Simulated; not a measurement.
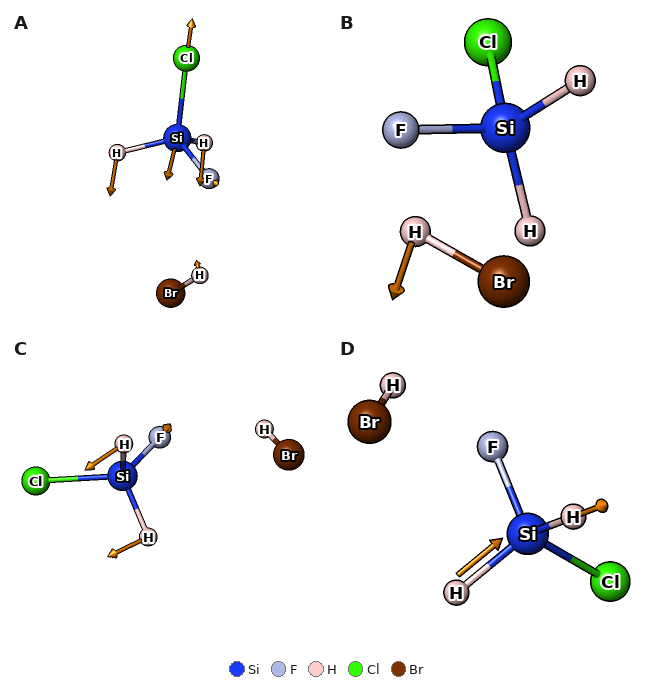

4 normal modes of one molecule or complex, as arrows. Harmonic vibrations computed with RKS PBE0-D4/def2-TZVP at a stationary point of the same level.

**Match the panels to the wavenumbers 150 cm⁻¹, 565 cm⁻¹, 871 cm⁻¹, 2296 cm⁻¹.**

A: 565 cm⁻¹, Cl–Si stretching
B: 150 cm⁻¹
C: 871 cm⁻¹
D: 2296 cm⁻¹, out-of-phase stretching of 2 Si–H bonds

Timing: the PBE0-D4/def2-TZVP vibrational analysis behind this (7 atoms in its input) needed 67 s on 4 threads (processor not recorded). The program was a development build.
